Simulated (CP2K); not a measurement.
# Trimethylphosphine oxide: bond lengths and angles

Trimethylphosphine oxide (C₃H₉OP), its geometry optimised with PBE in CP2K. Hydrogen atoms carry no label.

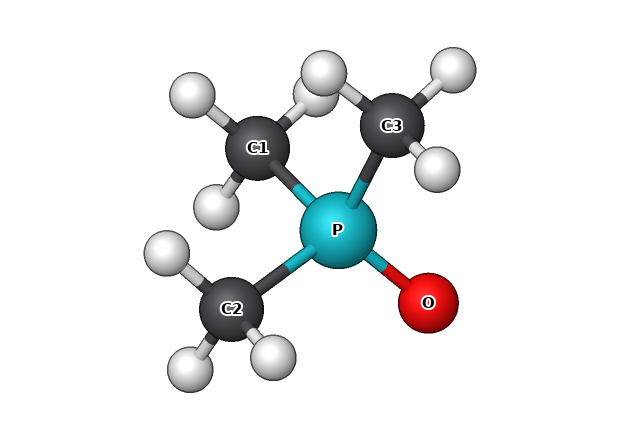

The atoms other than hydrogen don't lie in one plane. Among the bonds without hydrogen the shortest is a P–O bond with 1.491 Å, the longest a P–C bond with 1.820 Å. The four neighbours of P form a tetrahedron.

```
bond  length (Å)
C1–P       1.818
P–C2       1.818
P–C3       1.820
 P–O       1.491
```

| angle | degrees |
| --- | --- |
| C1–P–C2 | 104.5 |
| C1–P–C3 | 104.7 |
| C1–P–O | 113.9 |
| C2–P–C3 | 104.9 |
| C2–P–O | 113.9 |
| C3–P–O | 114.0 |

Cost of the run (CP2K, relaxation, PBE, C3H9OP, 14 atoms, basis TZV2P-MOLOPT): 5.3 min of wall time on 2 threads of Arm Neoverse V1, shared host.
